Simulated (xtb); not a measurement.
**One shape, several levels: BGeAsH5O (SMILES [GeH3][O][B][AsH2])**

We compute a comparison of 3 runs (GFN2-xTB, GFN0-xTB, GFN1-xTB) of BGeAsH5O. 

Program for the calculation: xtb 6.7.1.

17 further runs of the same task are left out: 17 set aside as unsound or not needed.

## (1) The structure to begin with

BGeAsH5O: 9 atoms, total charge 0, spin state doublet. As SMILES, `[GeH3][O][B][AsH2]`. One bond was lengthened or shortened from a relaxed shape.

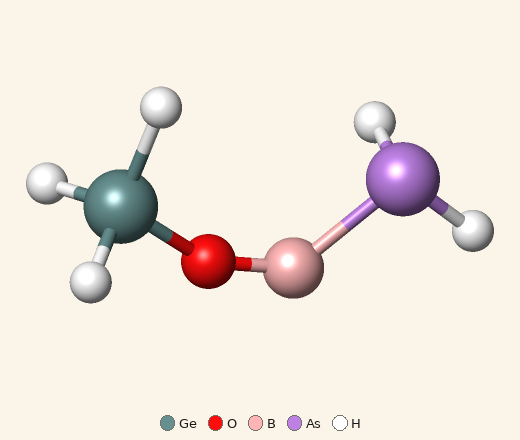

The structure, seen from a chosen angle (germanium teal, oxygen red, boron pink, arsenic purple, hydrogen white).

## (2) Energy and forces at GFN2-xTB (run 1)

Input file .CHRG:

```
0
```

Input file .UHF:

```
1
```

Input file geom.xyz:

```xyz
9

Ge     0.181161     1.902986    -0.093046
O     -0.494399     0.584656     0.864404
B     -0.626949    -0.671474     1.147074
As     0.195721    -2.266934     0.166984
H      0.912701     2.719396     0.926334
H      1.228060     1.350120    -1.368170
H     -1.034509     2.601236    -0.617976
H     -0.445989    -3.328964     1.037884
H     -1.008109    -2.314184    -0.733056
```

On the command line:

```bash
$ xtb geom.xyz --gfn 2 --grad --parallel 1 > out.txt
```

Log:

```text
* xtb version 6.7.1
[...]
          :  # basis functions                  33          :
[...]
          :  # electrons                        23          :
[...]
          :  Hamiltonian                  GFN2-xTB          :
[...]
          :  net charge                          0          :
          :  unpaired electrons                  1          :
[...]
   *** convergence criteria satisfied after 14 iterations ***
[...]
         ::                     SUMMARY                     ::
         :::::::::::::::::::::::::::::::::::::::::::::::::::::
         :: total energy             -12.100860561099 Eh    ::
         :: gradient norm              0.037451349864 Eh/a0 ::
         :: HOMO-LUMO gap              1.562037612730 eV    ::
         ::.................................................::
         :: SCC energy               -12.155155648017 Eh    ::
         :: -> isotropic ES            0.020584711644 Eh    ::
         :: -> anisotropic ES         -0.001543975237 Eh    ::
         :: -> anisotropic XC          0.000332512973 Eh    ::
         :: -> dispersion             -0.005549474302 Eh    ::
         :: repulsion energy           0.054295086918 Eh    ::
         :: add. restraining           0.000000000000 Eh    ::
         :: total charge               0.000000000000 e     ::
         :::::::::::::::::::::::::::::::::::::::::::::::::::::
[...]
        12        1.0000           -0.2689121              -7.3175 (HOMO)
        13                         -0.2115083              -5.7554 (LUMO)
[...]
     #   Z          covCN         q      C6AA      α(0)
     1  32 Ge       3.423     0.222   172.767    23.880
     2   8 O        1.570    -0.330    19.601     5.974
     3   5 B        1.751     0.243    36.946    12.808
     4  33 As       2.888     0.004   214.145    26.819
     5   1 H        0.939     0.002     3.022     2.718
     6   1 H        0.748    -0.053     4.326     3.283
     7   1 H        0.939     0.002     3.017     2.715
     8   1 H        0.970    -0.046     3.992     3.122
     9   1 H        0.971    -0.043     3.920     3.094
[...]
molecular dipole:
                 x           y           z       tot (Debye)
 q only:        0.096       0.475       0.056
   full:       -0.133       0.965       0.013       2.477
molecular quadrupole (traceless):
[...]
          | TOTAL ENERGY              -12.100860561099 Eh   |
          | GRADIENT NORM               0.037451349864 Eh/α |
          | HOMO-LUMO GAP               1.562037612730 eV   |
           -------------------------------------------------
[...]
```

Standard error:

```text
normal termination of xtb
```

Wall time 0.034 s (1 thread of Intel Xeon Platinum 8375C at 2.90GHz (Ice Lake), shared host).

## (3) Energy and forces at GFN0-xTB (run 2)

.CHRG is that of step 2.

.UHF is that of step 2.

Input file mol.xyz:

```xyz
9

Ge     0.18116100     1.90298600    -0.09304600
O     -0.49439900     0.58465600     0.86440400
B     -0.62694900    -0.67147400     1.14707400
As     0.19572100    -2.26693400     0.16698400
H      0.91270100     2.71939600     0.92633400
H      1.22806000     1.35012000    -1.36817000
H     -1.03450900     2.60123600    -0.61797600
H     -0.44598900    -3.32896400     1.03788400
H     -1.00810900    -2.31418400    -0.73305600
```

On the command line:

```bash
$ xtb mol.xyz --grad --gfn 0 --json > out.txt
```

Log:

```text
* xtb version 6.7.1
[...]
          :  # basis functions                  38          :
[...]
          :  # electrons                        23          :
[...]
 Zeroth order Hamiltonian       ...        0 min,  0.000 sec ( 12.142%)
[...]
         ::                     SUMMARY                     ::
         :::::::::::::::::::::::::::::::::::::::::::::::::::::
         :: total energy             -11.852245577107 Eh    ::
         :: gradient norm              0.062160033809 Eh/a0 ::
         :: HOMO-LUMO gap              1.443275619455 eV    ::
         ::.................................................::
         :: H0 energy                -11.799230783500 Eh    ::
         :: repulsion energy           0.068031747928 Eh    ::
         :: electrostat energy        -0.111715364409 Eh    ::
         :: -> Gsolv                   0.000000000000 Eh    ::
         ::    -> Gsasa                0.000000000000 Eh    ::
         ::    -> Gshift               0.000000000000 Eh    ::
         :: dispersion energy         -0.002248116578 Eh    ::
         :: short-range corr.         -0.007083060548 Eh    ::
         :: add. restraining           0.000000000000 Eh    ::
         :: total charge               0.000000000000 e     ::
         :::::::::::::::::::::::::::::::::::::::::::::::::::::
[...]
        12        1.0000           -0.2988787              -8.1329 (HOMO)
        13                         -0.2458393              -6.6896 (LUMO)
[...]
     #   Z          covCN         q      C6AA      α(0)
     1  32 Ge       3.423     0.668   178.085    24.082
     2   8 O        1.570    -0.535    23.554     6.561
     3   5 B        1.751     0.159    49.774    13.984
     4  33 As       2.888    -0.075   239.084    28.096
     5   1 H        0.939    -0.108     5.836     3.777
     6   1 H        0.748    -0.091     5.457     3.687
     7   1 H        0.939    -0.109     5.884     3.792
     8   1 H        0.970     0.043     2.400     2.421
     9   1 H        0.971     0.047     2.346     2.393
[...]
          | TOTAL ENERGY              -11.852245577107 Eh   |
          | GRADIENT NORM               0.062160033809 Eh/α |
          | HOMO-LUMO GAP               1.443275619455 eV   |
           -------------------------------------------------
[...]
```

Standard error:

```text
normal termination of xtb
```

Wall time 0.03 s (1 thread of Intel Xeon Platinum 8375C at 2.90GHz (Ice Lake), shared host).

## (4) Energy and forces at GFN1-xTB (run 3)

Input file mol.xyz:

```xyz
9

Ge     0.18116     1.90299    -0.09305
O     -0.49440     0.58466     0.86440
B     -0.62695    -0.67147     1.14707
As     0.19572    -2.26693     0.16698
H      0.91270     2.71940     0.92633
H      1.22806     1.35012    -1.36817
H     -1.03451     2.60124    -0.61798
H     -0.44599    -3.32896     1.03788
H     -1.00811    -2.31418    -0.73306
```

On the command line:

```bash
$ xtb --grad --gfn 1 --json -u 1 -- mol.xyz | tee xtb.out
```

Log:

```text
* xtb version 6.7.1
[...]
          :  # basis functions                  38          :
[...]
          :  # electrons                        23          :
[...]
          :  Hamiltonian                  GFN1-xTB          :
[...]
          :  net charge                          0          :
          :  unpaired electrons                  1          :
[...]
   *** convergence criteria satisfied after 14 iterations ***
[...]
         ::                     SUMMARY                     ::
         :::::::::::::::::::::::::::::::::::::::::::::::::::::
         :: total energy             -12.807055624131 Eh    ::
         :: gradient norm              0.063125520390 Eh/a0 ::
         :: HOMO-LUMO gap              1.530958990741 eV    ::
         ::.................................................::
         :: SCC energy               -12.874860471562 Eh    ::
         :: -> electrostatic           0.045677627117 Eh    ::
         :: repulsion energy           0.070795599963 Eh    ::
         :: dispersion energy         -0.002990752532 Eh    ::
         :: halogen bond corr.         0.000000000000 Eh    ::
         :: add. restraining           0.000000000000 Eh    ::
         :: total charge              -0.000000000000 e     ::
         :::::::::::::::::::::::::::::::::::::::::::::::::::::
[...]
        12        1.0000           -0.2892013              -7.8696 (HOMO)
        13                         -0.2329396              -6.3386 (LUMO)
[...]
     #   Z sym  total        # sym  WBO       # sym  WBO       # sym  WBO
 ---------------------------------------------------------------------------
     1  32 Ge   3.915 --     2 O    0.958     5 H    0.908     7 H    0.907
                             6 H    0.881     3 B    0.170
     2   8 O    2.415 --     3 B    1.369     1 Ge   0.958
     3   5 B    2.710 --     2 O    1.369     4 As   1.098     1 Ge   0.170
     4  33 As   3.133 --     3 B    1.098     8 H    0.967     9 H    0.961
     5   1 H    1.001 --     1 Ge   0.908
     6   1 H    0.993 --     1 Ge   0.881
     7   1 H    1.002 --     1 Ge   0.907
     8   1 H    0.993 --     4 As   0.967
     9   1 H    1.002 --     4 As   0.961
 ---------------------------------------------------------------------------
[...]
          | TOTAL ENERGY              -12.807055624131 Eh   |
          | GRADIENT NORM               0.063125520390 Eh/α |
          | HOMO-LUMO GAP               1.530958990741 eV   |
           -------------------------------------------------
[...]
```

Standard error:

```text
normal termination of xtb
```

Wall time 0.034 s (1 thread of Intel Xeon Platinum 8375C at 2.90GHz (Ice Lake), shared host).

## (5) Overview of the runs

```tsv
run	level	energy (Eh)	dipole moment (D)	HOMO energy (eV)	LUMO energy (eV)	wall time
1	GFN2-xTB	-12.100861	2.48	-7.32	-5.76	0.034 s
2	GFN0-xTB	-11.852246	5.07	-8.13	-6.69	0.03 s
3	GFN1-xTB	-12.807056	1.42	-7.87	-6.34	0.034 s
```

## (6) Summary of results

```
                          quantity         value
               run 3: total energy  -12.80706 Eh
              run 3: dipole moment        1.42 D
run 3: HOMO energy (partly filled)      -7.87 eV
                run 3: LUMO energy      -6.34 eV
          run 3: dispersion energy  -7.85 kJ/mol
   run 3: largest force on an atom    2.017 eV/Å
```

In words: The dipole moment (its size) runs from 1.42 D (GFN1-xTB) to 5.07 D (GFN0-xTB). Force-field and semi-empirical energies have zeros of their own, so their totals don't compare. All runs together took 0.098 s, the longest 0.034 s.
